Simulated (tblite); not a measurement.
**Geometry relaxation of C$_{2}$H$_{6}$AlClO (part 1 of 2)**

C$_{2}$H$_{6}$AlClO, computed with GFN1-xTB, R-SCC (tblite 0.8.0).

The geometry: force field.

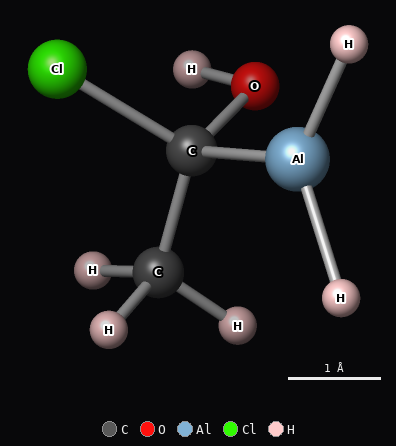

The starting structure (ball-and-stick view, seen at a tilt). Sticks mark near contacts.

## Input (run.py)
```python
import json
import numpy as np
from tblite.interface import Calculator
from scipy.optimize import minimize

symbols = ["C", "C", "O", "Al", "Cl", "H", "H", "H", "H", "H", "H"]
numbers = np.array([6, 6, 8, 13, 17, 1, 1, 1, 1, 1, 1])
positions = np.array([
    [-0.597600, 1.026400, -0.282700],
    [0.431100, -0.010300, -0.193800],
    [0.567700, -0.652500, -1.440600],
    [-0.012800, -1.374100, 1.159000],
    [1.981800, 0.711900, 0.319100],
    [-0.344500, 1.862100, -1.032200],
    [-0.771800, 1.566300, 0.693700],
    [-1.568900, 0.642200, -0.634900],
    [0.974900, 0.031300, -2.018300],
    [0.886500, -2.615300, 1.483600],
    [-1.481000, -1.245000, 1.967600],
]) / 0.5291772  # angstrom to bohr

calculator = Calculator("GFN1-xTB", numbers, positions, charge=0, uhf=0)
calculator.set("verbosity", 0)
calculator.set("accuracy", 0.01)
last, frames, energies, grads = [None], [], [], []

def fun(x):
    calculator.update(x.reshape(-1, 3))
    last[0] = calculator.singlepoint(last[0])
    return float(last[0].get('energy')), last[0].get('gradient').ravel()

def show(x):
    e, g = fun(x)
    frames.append(x.reshape(-1, 3).tolist())
    energies.append(e)
    grads.append(g.reshape(-1, 3).tolist())
    print(f"{len(energies) - 1:4d} {e:16.9f} {np.abs(g).max():12.3e} {np.linalg.norm(g):12.3e}")

print("step      energy/Eh       max grad     grad norm")
show(positions.ravel())
opt = minimize(fun, positions.ravel(), jac=True, method="BFGS", callback=show, options={"gtol": 3e-05, "maxiter": 500})
print("converged:", opt.success, "-", opt.message)
fun(opt.x)
wfn = last[0]
final = opt.x.reshape(-1, 3)
print("final geometry (angstrom)")
for s, p in zip(symbols, final * 0.529177210903):
    print(f"{s:<2} {p[0]:12.6f} {p[1]:12.6f} {p[2]:12.6f}")
print(f"Total energy: {wfn.get('energy') * 27.211386:.8f} eV")
eps = np.atleast_2d(wfn.get("orbital-energies")) * 27.211386
occ = np.atleast_2d(wfn.get("orbital-occupations"))
filled = occ.sum(axis=0) if eps.shape[0] == 1 else occ[0]
homo = np.nonzero(filled > 0.5)[0].max()
print("  MO   occupation   energy/eV")
for i in range(max(0, homo - 4), min(eps.shape[1], homo + 5)):
    print(f"{i + 1:4d} {filled[i]:10.4f} {eps[0, i]:12.4f}")
mu = wfn.get("dipole") * 2.541746
print(f"Dipole moment: {np.linalg.norm(mu):.4f} D, components " + " ".join(f"{c:.4f}" for c in mu))
q = wfn.get("charges")
print("Charges:", " ".join(f"{s}{i + 1}={c:+.4f}" for i, (s, c) in enumerate(zip(symbols, q))))
out = {k: np.asarray(wfn.get(k)).tolist() for k in ("energy", "gradient", "charges", "dipole", "orbital-energies", "orbital-occupations")}
out.update(symbols=symbols, positions=(positions * 0.529177210903).tolist(), final=final.tolist(), frames=frames, step_energies=energies, grads=grads, success=bool(opt.success))
json.dump(out, open("results.json", "w"))
```

Machine: 1 thread of Intel Xeon (Sapphire Rapids), 64 GiB of memory available, shared host.

Launched with:
```bash
python run.py
```

## Output
```
step      energy/Eh       max grad     grad norm
   0    -17.682382882    6.674e-02    9.368e-02
   1    -17.688529925    2.428e-02    4.332e-02
   2    -17.690773787    1.195e-02    2.657e-02
   3    -17.691618001    9.643e-03    2.273e-02
   4    -17.692450448    5.078e-03    1.342e-02
   5    -17.692632385    4.359e-03    9.823e-03
   6    -17.692806720    3.582e-03    9.413e-03
   7    -17.692963667    4.795e-03    1.075e-02
   8    -17.693194698    4.655e-03    1.236e-02
   9    -17.693465807    6.657e-03    1.355e-02
  10    -17.693839760    8.852e-03    1.476e-02
  11    -17.694247375    8.023e-03    1.548e-02
  12    -17.694638603    6.746e-03    1.527e-02
  13    -17.695046832    8.327e-03    1.564e-02
  14    -17.695601708    9.306e-03    1.971e-02
  15    -17.696541115    1.105e-02    2.766e-02
  16    -17.698127703    1.425e-02    3.659e-02
  17    -17.700075234    1.713e-02    4.391e-02
  18    -17.702005919    1.937e-02    4.158e-02
  19    -17.704105643    1.899e-02    3.711e-02
  20    -17.707188815    1.492e-02    3.302e-02
  21    -17.708638823    2.030e-02    4.272e-02
  22    -17.710169907    1.804e-02    3.752e-02
  23    -17.711263279    1.117e-02    2.595e-02
  24    -17.712964190    6.529e-03    1.993e-02
  25    -17.714857316    1.214e-02    2.983e-02
  26    -17.716292426    1.346e-02    3.314e-02
  27    -17.718171305    1.046e-02    2.793e-02
  28    -17.719296151    8.975e-03    2.162e-02
  29    -17.720062043    7.043e-03    1.949e-02
  30    -17.720776319    8.105e-03    1.730e-02
  31    -17.721280340    6.401e-03    1.507e-02
  32    -17.721664238    5.571e-03    1.365e-02
  33    -17.721993059    5.600e-03    1.283e-02
  34    -17.722257239    4.374e-03    1.187e-02
  35    -17.722502785    4.432e-03    1.091e-02
  36    -17.722732815    4.800e-03    1.124e-02
  37    -17.722978200    5.376e-03    1.267e-02
  38    -17.723286317    5.909e-03    1.430e-02
  39    -17.723629880    6.268e-03    1.463e-02
  40    -17.723962494    7.607e-03    1.330e-02
  41    -17.724239852    5.662e-03    1.093e-02
  42    -17.724426204    4.100e-03    8.424e-03
  43    -17.724542494    3.008e-03    6.539e-03
  44    -17.724614104    2.100e-03    5.678e-03
  45    -17.724670870    2.769e-03    5.741e-03
  46    -17.724730313    1.973e-03    5.558e-03
  47    -17.724788914    2.154e-03    5.122e-03
  48    -17.724837454    1.885e-03    4.906e-03
  49    -17.724879825    2.430e-03    4.989e-03
  50    -17.724935980    2.860e-03    5.501e-03
  51    -17.725021782    2.483e-03    6.276e-03
  52    -17.725129476    2.932e-03    6.510e-03
  53    -17.725225290    2.789e-03    5.669e-03
  54    -17.725284625    2.173e-03    4.726e-03
  55    -17.725325570    2.265e-03    4.384e-03
  56    -17.725375739    2.327e-03    4.630e-03
  57    -17.725434500    2.905e-03    5.250e-03
  58    -17.725494226    2.985e-03    5.450e-03
  59    -17.725547770    2.709e-03    5.231e-03
  60    -17.725598780    1.694e-03    4.097e-03
  61    -17.725644589    1.712e-03    3.935e-03
  62    -17.725678724    1.065e-03    2.569e-03
  63    -17.725698871    1.140e-03    2.589e-03
  64    -17.725711040    7.533e-04    2.059e-03
  65    -17.725719500    6.061e-04    1.797e-03
  66    -17.725728348    6.338e-04    1.789e-03
  67    -17.725737399    7.455e-04    2.041e-03
  68    -17.725751308    1.044e-03    2.525e-03
  69    -17.725770640    1.497e-03    2.869e-03
  70    -17.725789291    1.493e-03    2.690e-03
  71    -17.725803112    1.052e-03    2.458e-03
  72    -17.725815204    9.264e-04    2.574e-03
  73    -17.725832241    1.131e-03    3.008e-03
  74    -17.725858265    1.393e-03    3.409e-03
  75    -17.725887079    1.575e-03    3.037e-03
  76    -17.725903809    8.848e-04    2.307e-03
  77    -17.725912682    7.545e-04    2.106e-03
  78    -17.725920356    1.357e-03    2.660e-03
  79    -17.725932044    1.333e-03    2.779e-03
  80    -17.725953760    1.332e-03    2.891e-03
  81    -17.725992954    1.335e-03    2.944e-03
  82    -17.726056668    1.547e-03    3.126e-03
  83    -17.726114754    2.034e-03    4.109e-03
  84    -17.726134795    1.572e-03    3.534e-03
  85    -17.726160520    1.130e-03    3.232e-03
  86    -17.726181107    1.089e-03    2.934e-03
  87    -17.726203561    1.011e-03    2.433e-03
  88    -17.726230087    8.937e-04    2.017e-03
  89    -17.726240503    6.175e-04    1.585e-03
  90    -17.726245467    4.505e-04    1.290e-03
  91    -17.726248485    5.726e-04    1.302e-03
  92    -17.726252734    5.848e-04    1.273e-03
  93    -17.726259142    8.158e-04    1.436e-03
  94    -17.726265962    7.092e-04    1.530e-03
  95    -17.726272006    5.490e-04    1.474e-03
  96    -17.726277637    5.241e-04    1.371e-03
  97    -17.726281524    4.905e-04    1.212e-03
  98    -17.726284694    5.803e-04    1.354e-03
  99    -17.726288971    8.281e-04    1.552e-03
 100    -17.726295665    1.196e-03    2.037e-03
 101    -17.726305922    1.355e-03    2.265e-03
 102    -17.726317228    1.018e-03    2.052e-03
 103    -17.726324199    8.433e-04    1.831e-03
 104    -17.726331826    6.635e-04    2.029e-03
 105    -17.726342418    1.280e-03    2.712e-03
 106    -17.726359975    1.844e-03    3.441e-03
 107    -17.726387462    2.184e-03    3.910e-03
 108    -17.726418944    1.824e-03    3.345e-03
 109    -17.726427404    1.374e-03    3.057e-03
 110    -17.726438974    6.057e-04    1.548e-03
 111    -17.726444295    5.042e-04    9.690e-04
 112    -17.726446486    4.637e-04    1.068e-03
 113    -17.726448335    3.992e-04    9.184e-04
 114    -17.726450415    3.324e-04    7.783e-04
 115    -17.726451970    3.280e-04    7.558e-04
 116    -17.726454334    4.207e-04    8.780e-04
 117    -17.726457602    5.299e-04    1.054e-03
 118    -17.726461505    5.248e-04    1.007e-03
 119    -17.726464535    5.770e-04    9.924e-04
 120    -17.726466289    2.193e-04    4.297e-04
 121    -17.726467018    1.187e-04    2.837e-04
 122    -17.726467140    1.019e-04    2.361e-04
 123    -17.726467277    1.035e-04    2.287e-04
 124    -17.726467485    1.177e-04    2.747e-04
 125    -17.726467818    1.377e-04    3.582e-04
 126    -17.726468348    1.911e-04    4.198e-04
 127    -17.726469100    2.119e-04    4.405e-04
 128    -17.726469630    1.820e-04    3.588e-04
 129    -17.726469931    1.052e-04    2.913e-04
 130    -17.726470099    1.222e-04    2.857e-04
 131    -17.726470347    1.380e-04    3.185e-04
 132    -17.726470780    1.548e-04    3.895e-04
 133    -17.726471571    2.242e-04    4.988e-04
 134    -17.726473035    3.190e-04    6.577e-04
 135    -17.726475735    4.458e-04    8.924e-04
 136    -17.726480624    6.296e-04    1.248e-03
 137    -17.726489037    8.934e-04    1.829e-03
 138    -17.726501210    1.236e-03    2.961e-03
 139    -17.726515719    1.661e-03    4.044e-03
 140    -17.726539195    1.604e-03    4.413e-03
 141    -17.726577454    2.050e-03    4.845e-03
 142    -17.726641744    1.499e-03    4.535e-03
 143    -17.726746466    1.299e-03    3.378e-03
 144    -17.726789608    2.052e-03    5.674e-03
 145    -17.726860098    2.185e-03    5.537e-03
 146    -17.726948204    4.476e-03    9.352e-03
 147    -17.727074658    3.905e-03    8.049e-03
 148    -17.727213976    3.237e-03    6.587e-03
 149    -17.727289306    4.194e-03    8.444e-03
 150    -17.727404074    3.243e-03    8.118e-03
 151    -17.727560673    2.067e-03    5.149e-03
 152    -17.727645101    6.794e-03    1.137e-02
 153    -17.727727169    2.588e-03    4.972e-03
 154    -17.727754372    3.149e-03    6.365e-03
 155    -17.727787656    1.161e-03    2.920e-03
 156    -17.727794258    1.123e-03    2.105e-03
 157    -17.727800277    8.613e-04    1.378e-03
 158    -17.727803824    9.242e-04    1.931e-03
 159    -17.727808455    7.872e-04    1.499e-03
 160    -17.727814113    8.590e-04    1.442e-03
 161    -17.727818479    9.285e-04    1.702e-03
 162    -17.727824779    9.596e-04    2.050e-03
 163    -17.727834788    7.820e-04    1.633e-03
 164    -17.727847642    5.766e-04    1.200e-03
 165    -17.727851161    5.800e-04    9.516e-04
 166    -17.727852683    1.919e-04    4.770e-04
 167    -17.727853286    2.189e-04    5.351e-04
 168    -17.727854023    2.758e-04    5.198e-04
 169    -17.727854417    1.314e-04    3.330e-04
 170    -17.727854926    1.720e-04    3.623e-04
 171    -17.727855776    2.115e-04    4.518e-04
 172    -17.727857159    2.924e-04    6.459e-04
 173    -17.727859255    4.441e-04    9.791e-04
 174    -17.727861978    5.139e-04    1.116e-03
 175    -17.727865048    4.580e-04    9.981e-04
 176    -17.727868499    2.918e-04    6.283e-04
 177    -17.727869672    2.263e-04    5.008e-04
 178    -17.727870523    2.015e-04    3.376e-04
 179    -17.727870859    5.676e-05    1.212e-04
 180    -17.727870928    4.876e-05    1.029e-04
 181    -17.727870953    2.959e-05    6.908e-05
converged: True - Optimization terminated successfully.
final geometry (angstrom)
C     -0.423430     1.281493    -0.566236
C      0.128278    -0.082998    -0.406638
O      0.265313    -0.746478    -1.503049
Al     0.409184    -1.285986     1.322396
Cl     0.743598     0.163565     2.845384
H     -0.691625     1.533384    -1.597337
H      0.322829     1.987130    -0.195555
H     -1.293966     1.384181     0.084775
H     -0.014912    -0.285581    -2.323118
H      1.628375    -2.135059     0.998988
H     -1.008244    -1.870652     1.360889
Total energy: -482.39993946 eV
  MO   occupation   energy/eV
  11     2.0000     -12.7762
  12     2.0000     -12.7046
  13     2.0000     -12.4040
  14     2.0000     -11.9737
  15     2.0000     -11.5821
  16     0.0000      -9.3602
  17     0.0000      -5.1509
  18     0.0000      -4.5332
  19     0.0000      -3.4379
Dipole moment: 8.9737 D, components -2.2394 3.1219 -8.1096
Charges: C1=-0.1184 C2=+0.2609 O3=-0.3945 Al4=+0.2455 Cl5=-0.2999 H6=+0.0359 H7=+0.0846 H8=+0.0840 H9=+0.3663 H10=-0.1290 H11=-0.1355
```

## Trajectory as extended XYZ (Å, eV, eV/Å), 10 of the 182 frames kept, from step=0 to step=181
```
11
Properties=species:S:1:pos:R:3:forces:R:3 step=0 energy=-481.16215
C    -0.5976    1.0264   -0.2827   -1.2578   3.4320  -0.5965
C     0.4311   -0.0103   -0.1938   -0.3877  -1.6260   0.5071
O     0.5677   -0.6525   -1.4406    0.8009   0.7616  -0.1773
Al   -0.0128   -1.3741    1.1590   -0.6373  -0.3695   0.4397
Cl    1.9818    0.7119    0.3191    0.5464   0.1552   0.0403
H    -0.3445    1.8621   -1.0322   -0.0842  -1.0127   0.8152
H    -0.7718    1.5663    0.6937    0.1870  -0.6438  -0.7126
H    -1.5689    0.6422   -0.6349    0.2801  -0.2123   0.2253
H     0.9749    0.0313   -2.0183   -0.2565  -0.6299  -0.1118
H     0.8865   -2.6153    1.4836    0.0056   0.1714  -0.0560
H    -1.4810   -1.2450    1.9676    0.8036  -0.0260  -0.3734
```

Cost: the tblite run behind this (11 atoms in its input) took 2.1 s of wall time on one thread of Intel Xeon Platinum 8488C (Sapphire Rapids). The machine was shared, so the time is rough.
